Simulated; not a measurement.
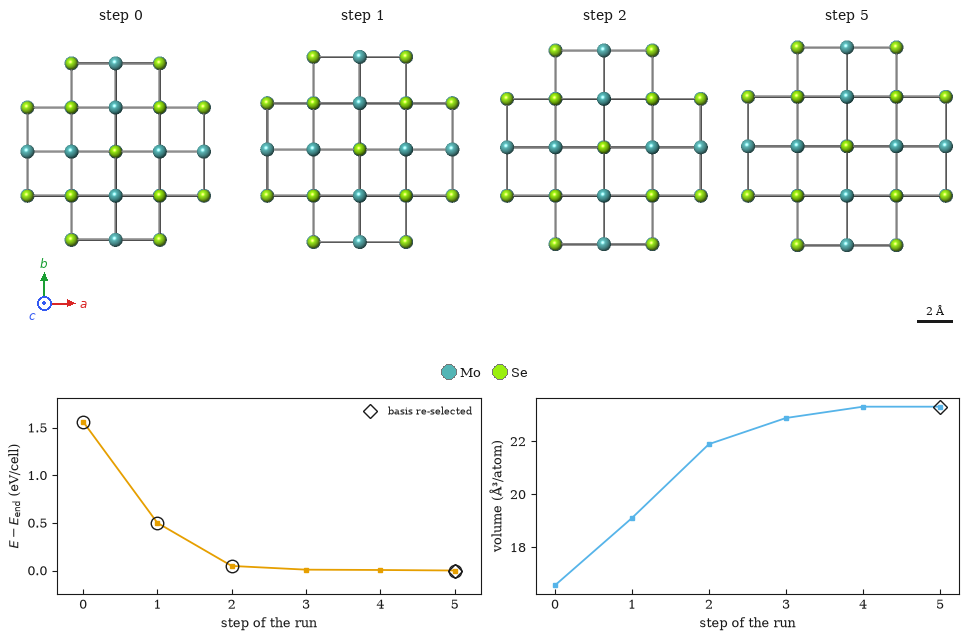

Frames of a relaxation of a crystal of MoSe (built on the rock salt type) (coarse preliminary run), marked on the history of the run. Style: ball-and-stick. Shown: the conventional cell (4 times the calculation's cell), along the c axis. Lengths and directions refer to the drawn axes.

Theory: DFT r2SCAN+U, scalar-relativistic, plane waves, PAW.

Input file:
```yaml
crystal:
  lattice:
    - [0.0, 2.549035364, 2.549035364]
    - [2.549035364, 0.0, 2.549035364]
    - [2.549035364, 2.549035364, 0.0]
  atoms:
    - { symbol: Mo, position: [0.0, 0.0, 0.0], spin: 2.93 }
    - { symbol: Se, position: [0.5, 0.5, 0.5] }
basis:
  ecutwfc: 500
kpoints:
  mp_grid: { grid: [6, 6, 6] }
hamiltonian:
  xc: r2scan
  hubbard: { sites: [{ species: Mo, l: d, u_eff: 4.38 }] }
scf:
  occupations: { method: gaussian, width: 0.1 }
output:
  forces: true
  stress: true
  eigenvalues: true
  populations: true
magnetization:
  spin_polarized: true
relax:
  adjacent_minimum: "off"
  f_tol: 0.05
  max_steps: 80
  cell: { stress_tol: 0.5 }
```

Command:
```bash
dft run input.yaml --threads 1 --pin off --max-ram 2560MiB --backend cpu --events-out ev --progress --plain --runs-dir out
```

**Describe the path.**

Over 4 accepted moves (5 points after the start) the energy falls by 1.564 eV per cell of the calculation. All forces vanish by symmetry, so only the cell relaxes. The pressure goes from 42.89 to 0.02 GPa. At 1 point the geometry stayed and the basis and grid were re-selected for the new cell (energy shift of 5.4 meV per cell of the calculation at most each time). The atoms keep their places relative to the cell (all moves are under 0.005 Å). Cell: a = b = c 5.098 → 5.713 Å (+12.1 %). Volume +40.7 %. Among the contacts that change: Mo1–Se2 2.549 → 2.856 Å. The space group stays Fm-3m (No. 225). From step 0 to 1: volume +15.3 %, energy −1.063 eV per cell of the calculation. From step 1 to 2: volume +14.6 %, energy −0.452 eV per cell of the calculation. From step 2 to 5: volume +6.5 %, energy −47.9 meV per cell of the calculation.

| step | E − E(0), meV/atom | pressure, GPa | volume, Å³/atom | note |
| --- | --- | --- | --- | --- |
| 0 | 0.00 | 42.89 | 16.563 |  |
| 1 | -531.74 | 22.87 | 19.105 |  |
| 2 | -757.93 | 5.22 | 21.895 |  |
| 3 | -777.50 | 1.38 | 22.881 |  |
| 4 | -779.20 | 0.00 | 23.307 |  |
| 5 | -781.91 | 0.02 | 23.307 | same geometry, new basis |

Timing: the r2SCAN+U cell relaxation behind this (2 atoms in its input) took 15 s of wall time on one thread of virtual AMD Turin (Zen 5), with a peak memory of 0.54 GiB. The host was shared, and the program was a development build.
